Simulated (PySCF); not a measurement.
Atomic calculation for Ni

Ni, configuration 1s2 2s2 2p6 3s2 3p6 3d8 4s1 4p1, multiplicity 5. Computed at this level: unrestricted PBE0, aug-cc-pVTZ plus 1 even-tempered diffuse shell per l, non-relativistic, point nucleus (PySCF).

### Summary

| quantity | value |
| --- | --- |
| outcome | converged |
| total energy | −1507.9443 hartree |
| kinetic energy | 1506.4410 hartree |
| ⟨S²⟩ | 6.001 |
| ⟨L²⟩ | 14.02 |
| SCF iterations | 7 |
| hardware | 1 CPU thread, shared host |
| CPU time | 5.8 s (integrals apart) |

### Notes

This is not the ground configuration of the species. ⟨L²⟩ departs from that of the intended term, so the determinant mixes terms.

### Input
```python
from pyscf import gto, scf, dft, mp, cc
import basis_set_exchange as bse
mol = gto.M(atom="Ni 0 0 0", charge=0, spin=4, symmetry="D2h",
            basis=gto.basis.parse(bse.get_basis("aug-cc-pVTZ", elements=["Ni"], fmt="nwchem", augment_diffuse=1)))
mf = dft.UKS(mol, xc="PBE0")
mf.irrep_nelec = {'Ag': (6, 3), 'B1g': (1, 1), 'B2g': (1, 1), 'B3g': (1, 1), 'B1u': (2, 2), 'B2u': (3, 2), 'B3u': (2, 2)}
mf.kernel()
```

The script is an equivalent of what the driver set up; the driver started from orbitals of its own, so the log can be shorter than this script's would be, and it computed the properties (radii, ⟨L²⟩, response) afterwards. It held the occupations shell by shell, which the script's counts by irreducible representation don't always enforce.

### Log (extracts)
```
damping factor = 0
level_shift factor = 0
DIIS = <class 'pyscf.scf.diis.CDIIS'>
diis_start_cycle = 1
diis_space = 10
diis_damp = 0
SCF conv_tol = 1e-09
SCF conv_tol_grad = None
number electrons alpha = 16  beta = 12
XC functionals = PBE0
    C. Adamo and V. Barone.,  J. Chem. Phys. 110, 6158 (1999)
    M. Ernzerhof and G. E. Scuseria.,  J. Chem. Phys. 110, 5029 (1999)
cycle= 1 E= -1507.94222551195  delta_E= -0.0126  |g|= 0.108  |ddm|= 0.656
cycle= 2 E= -1507.93926229244  delta_E= 0.00296  |g|= 0.185  |ddm|= 0.268
cycle= 3 E= -1507.94427949197  delta_E= -0.00502  |g|= 0.00433  |ddm|= 0.103
cycle= 4 E= -1507.9442857335  delta_E= -6.24e-06  |g|= 0.00207  |ddm|= 0.018
cycle= 5 E= -1507.94428655603  delta_E= -8.23e-07  |g|= 9.13e-05  |ddm|= 0.00699
cycle= 6 E= -1507.9442865592  delta_E= -3.17e-09  |g|= 8.23e-06  |ddm|= 0.000502
cycle= 7 E= -1507.94428655922  delta_E= -1.91e-11  |g|= 7.82e-07  |ddm|= 2.56e-05
converged SCF energy = -1507.94428655922  <S^2> = 6.000527  2S+1 = 5.0002108
```

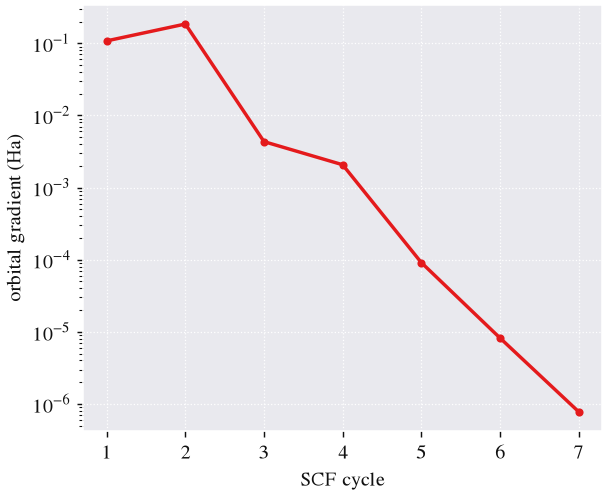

Fig. 1: Convergence: orbital gradient against the SCF cycle. The residual falls almost steadily, with no more than small rises or pauses. It goes from 0.11 to 7.8×10⁻⁷ in 7 steps.

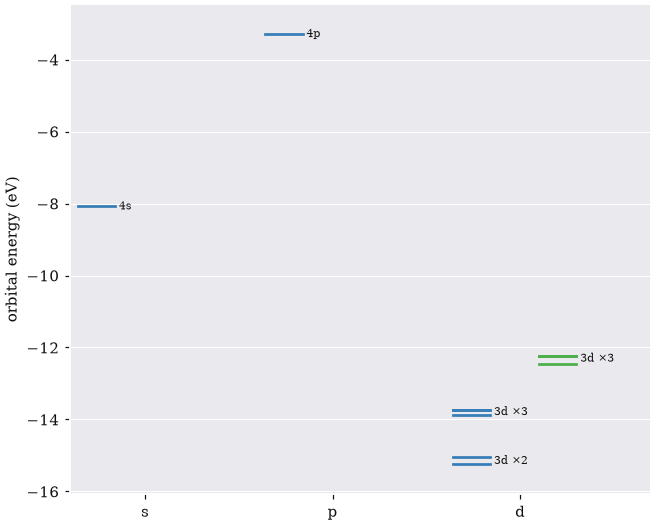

Fig. 2: Orbital energies of the mean field, from the top down to −15.2 eV, by angular momentum, α spin at the left of each column and β at the right; ×n counts the orbitals under one label. Empty levels that the record names by l alone aren't drawn. The highest filled orbital is 4p α at −3.29 eV, the lowest empty one d β at −5.16 eV.
